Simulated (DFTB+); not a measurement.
## C₄H₁₁NO: single-point calculation

The run: single-point calculation of C₄H₁₁NO. Method and program: DFTB2, R-SCC (DFTB+ 25.1).

The geometry: force field.

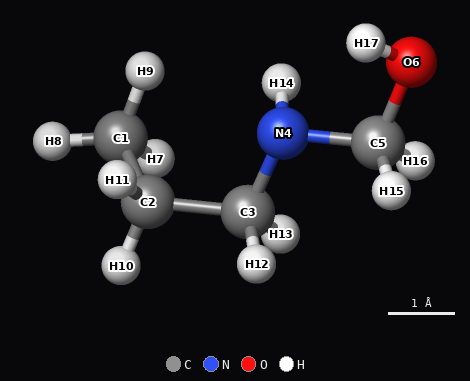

Fig. 1: The input geometry (ball-and-stick view, seen at a tilt; atoms are numbered from 1 in the order of the input). Bond lengths as drawn: C–C 1.53 to 1.55 Å, C–H 1.05 to 1.14 Å, C–N 1.43 to 1.47 Å, C–O 1.42 Å, H–N 1.08 Å and H–O 0.98 Å.

### Input (dftb_in.hsd)
```
# DFTB2 single point
Geometry = GenFormat {
  <<< "geo.gen"
}

Hamiltonian = DFTB {
  SCC = Yes
  SlaterKosterFiles = Type2FileNames {
    Prefix = "slakos/"
    Separator = ""
    Suffix = ".spl"
    LowerCaseTypeName = Yes
  }
  MaxAngularMomentum {
    C = "p"
    N = "p"
    O = "p"
    H = "s"
  }
  Charge = 0
  MaxSCCIterations = 100
  Mixer = Broyden {
    MixingParameter = 0.05
  }
}

Options {
  WriteResultsTag = Yes
}

InputVersion = 25.1
```

### File geo.gen
```
17 C
C N O H
   1  1      0.477900     -1.875100     -1.247600
   2  1      1.209400     -0.564800     -0.953000
   3  1      0.307000      0.601600     -0.483400
   4  2     -0.198700      0.322200      0.823700
   5  1     -1.069000      1.419400      1.258800
   6  3     -1.609600      1.077200      2.520900
   7  4     -0.339900     -1.631300     -1.980500
   8  4      1.133500     -2.571000     -1.691700
   9  4     -0.016700     -2.237500     -0.314900
  10  4      1.737400     -0.245300     -1.840200
  11  4      1.977400     -0.783900     -0.186800
  12  4      0.994400      1.497900     -0.367800
  13  4     -0.480400      0.839100     -1.235900
  14  4     -0.924600     -0.476100      0.752400
  15  4     -0.468200      2.313700      1.418500
  16  4     -1.889400      1.683700      0.611000
  17  4     -0.859500      0.629900      2.956600
```

Command:
```bash
dftb+ > run.log
```

### The program's output
```
|  DFTB+ development version (commit: a23bfb2)

Reading input file 'dftb_in.hsd'
Parser version: 14

--------------------------------------------------------------------------------
Reading SK-files:
./slakos/cc.spl
./slakos/cn.spl
./slakos/co.spl
./slakos/ch.spl
./slakos/nn.spl
./slakos/no.spl
./slakos/nh.spl
./slakos/oo.spl
./slakos/oh.spl
./slakos/hh.spl
Done.

Processed input in HSD format written to 'dftb_pin.hsd'

Starting initialization...
--------------------------------------------------------------------------------
OpenMP threads:              1
Chosen random seed:          152845666
Current stacksize:           unlimited
Mode:                        Static calculation
Self consistent charges:     Yes
SCC-tolerance:                 0.100000E-04
Max. scc iterations:                    100
Shell resolved Hubbard:      No
Spin polarisation:           No
Nr. of up electrons:            19.000000
Nr. of down electrons:          19.000000
Periodic boundaries:         No
Electronic solver:           Relatively robust
Mixer:                       Broyden mixer
Mixing parameter:                  0.050000
Nr. of chrg. vec. in memory:            100
Max. SCC-cycles:                        100
Electronic temperature:              0.100000E-07 H      0.272114E-06 eV
Initial charges:             Set automatically (system chrg:   0.000E+00)
Included shells:             C:  s, p
                             N:  s, p
                             O:  s, p
                             H:  s
Extra options:
                             Mulliken analysis

--------------------------------------------------------------------------------

***  Geometry step: 0

 iSCC Total electronic   Diff electronic      SCC error
    1   -0.17014489E+02    0.00000000E+00    0.66337875E+00
    2   -0.17017157E+02   -0.17014489E+02    0.61478218E+00
    3   -0.17032677E+02   -0.26677413E-02    0.22716948E-01
    4   -0.17032748E+02   -0.15520417E-01    0.25637611E-01
    5   -0.17032825E+02   -0.70948913E-04    0.42841697E-02
    6   -0.17032826E+02   -0.76968045E-04    0.34612564E-02
    7   -0.17032827E+02   -0.71606889E-06    0.51113513E-03
    8   -0.17032827E+02   -0.12482858E-05    0.60476839E-03
    9   -0.17032827E+02   -0.72752222E-08    0.69048070E-04
   10   -0.17032827E+02   -0.16740326E-07    0.33517819E-04
   11   -0.17032827E+02   -0.22011548E-09    0.76836590E-05

Total Energy:                      -16.6733866331 H         -453.7059 eV
Extrapolated to 0K:                -16.6733866331 H         -453.7059 eV
Total Mermin free energy:          -16.6733866331 H         -453.7059 eV
Force related energy:              -16.6733866331 H         -453.7059 eV

--------------------------------------------------------------------------------
--------------------------------------------------------------------------------
SCC                                    +       0.01 ( 88.4%)       0.02 ( 95.8%)
--------------------------------------------------------------------------------
Missing                                +       0.00 ( 11.6%)       0.00 (  4.2%)
Total                                  =       0.01 (100.0%)       0.02 (100.0%)
--------------------------------------------------------------------------------
```

### File detailed.out
```
Fermi distribution function

Calculation with static geometry

********************************************************************************
 iSCC Total electronic   Diff electronic      SCC error
   11   -0.17032827E+02   -0.22011548E-09    0.76836590E-05
********************************************************************************

 Total charge:    -0.00000000

 Atomic gross charges (e)
 Atom           Charge
    1      -0.18006917
    2      -0.10635859
    3       0.02105472
    4      -0.30201033
    5       0.19797890
    6      -0.45015361
    7       0.04636652
    8       0.07275162
    9       0.05689838
   10       0.04982320
   11       0.05285987
   12       0.02713370
   13       0.02669668
   14       0.15958068
   15       0.01094913
   16       0.02718518
   17       0.28931312

Nr. of electrons (up):     38.00000000
Atom populations (up)
 Atom       Population
    1       4.18006917
    2       4.10635859
    3       3.97894528
    4       5.30201033
    5       3.80202110
    6       6.45015361
    7       0.95363348
    8       0.92724838
    9       0.94310162
   10       0.95017680
   11       0.94714013
   12       0.97286630
   13       0.97330332
   14       0.84041932
   15       0.98905087
   16       0.97281482
   17       0.71068688

l-shell populations (up)
 Atom Sh.   l       Population
    1   1   0       1.25776687
    1   2   1       2.92230230
    2   1   0       1.23037728
    2   2   1       2.87598131
    3   1   0       1.20527739
    3   2   1       2.77366788
    4   1   0       1.46107508
    4   2   1       3.84093526
    5   1   0       1.16504064
    5   2   1       2.63698046
    6   1   0       1.73347182
    6   2   1       4.71668180
    7   1   0       0.95363348
    8   1   0       0.92724838
    9   1   0       0.94310162
   10   1   0       0.95017680
   11   1   0       0.94714013
   12   1   0       0.97286630
   13   1   0       0.97330332
   14   1   0       0.84041932
   15   1   0       0.98905087
   16   1   0       0.97281482
   17   1   0       0.71068688

Orbital populations (up)
 Atom Sh.   l   m       Population  Label
    1   1   0   0       1.25776687  s
    1   2   1  -1       0.97402970  p_y
    1   2   1   0       0.97271626  p_z
    1   2   1   1       0.97555634  p_x
    2   1   0   0       1.23037728  s
    2   2   1  -1       0.93088632  p_y
    2   2   1   0       0.97294326  p_z
    2   2   1   1       0.97215173  p_x
    3   1   0   0       1.20527739  s
    3   2   1  -1       0.95515206  p_y
    3   2   1   0       0.88241069  p_z
    3   2   1   1       0.93610513  p_x
    4   1   0   0       1.46107508  s
    4   2   1  -1       1.09995134  p_y
    4   2   1   0       1.33860938  p_z
    4   2   1   1       1.40237453  p_x
    5   1   0   0       1.16504064  s
    5   2   1  -1       0.91008787  p_y
    5   2   1   0       0.83486896  p_z
    5   2   1   1       0.89202363  p_x
    6   1   0   0       1.73347182  s
    6   2   1  -1       1.80520016  p_y
    6   2   1   0       1.29589832  p_z
    6   2   1   1       1.61558332  p_x
    7   1   0   0       0.95363348  s
    8   1   0   0       0.92724838  s
    9   1   0   0       0.94310162  s
   10   1   0   0       0.95017680  s
   11   1   0   0       0.94714013  s
   12   1   0   0       0.97286630  s
   13   1   0   0       0.97330332  s
   14   1   0   0       0.84041932  s
   15   1   0   0       0.98905087  s
   16   1   0   0       0.97281482  s
   17   1   0   0       0.71068688  s

Fermi level:                         0.0113388985 H            0.3085 eV
Band energy:                       -15.9833138263 H         -434.9281 eV
TS:                                  0.0000000000 H            0.0000 eV
Band free energy (E-TS):           -15.9833138263 H         -434.9281 eV
Extrapolated E(0K):                -15.9833138263 H         -434.9281 eV
Input / Output electrons (q):     38.0000000000     38.0000000000

Energy H0:                         -17.0570318421 H         -464.1455 eV
Energy SCC:                          0.0242044366 H            0.6586 eV
Total Electronic energy:           -17.0328274054 H         -463.4868 eV
Repulsive energy:                    0.3594407723 H            9.7809 eV
Total energy:                      -16.6733866331 H         -453.7059 eV
Extrapolated to 0:                 -16.6733866331 H         -453.7059 eV
Total Mermin free energy:          -16.6733866331 H         -453.7059 eV
Force related energy:              -16.6733866331 H         -453.7059 eV

Non-constrained calculation

SCC converged

Dipole moment:    0.34584124   -0.17773951   -0.35577141 au
Dipole moment:    0.87904082   -0.45176880   -0.90428081 Debye
```

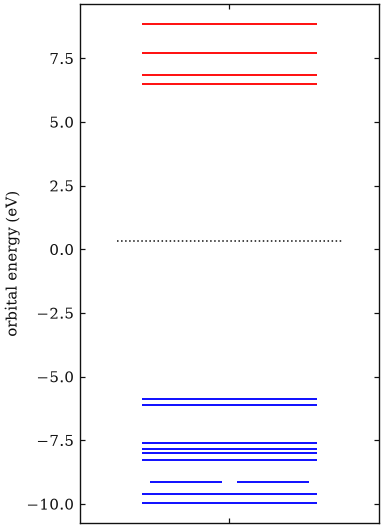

Fig. 2: Orbital energies near the frontier; the dotted line parts filled from empty levels, and levels within 0.02 eV of each other stand side by side. Highest filled −5.88 eV, lowest empty 6.49 eV, 12.37 eV apart.

### Results in brief

- outcome: converged
- Mermin free energy: −16.673387 hartree
- basis functions: 35
- HOMO: −5.88 eV
- LUMO: 6.49 eV
- dipole moment: 1.34 D
- hardware: 1 thread of Intel Xeon (Sapphire Rapids), 32 GiB of memory available, shared host
- peak memory: 0.071 GiB

### Remarks

Settings chosen away from the usual ones: mixer_damping.

Timing: the DFTB+ run behind this (17 atoms in its input) needed 0.08 s on one thread of Intel Xeon Platinum 8488C (Sapphire Rapids). The machine was shared, so the time is rough.
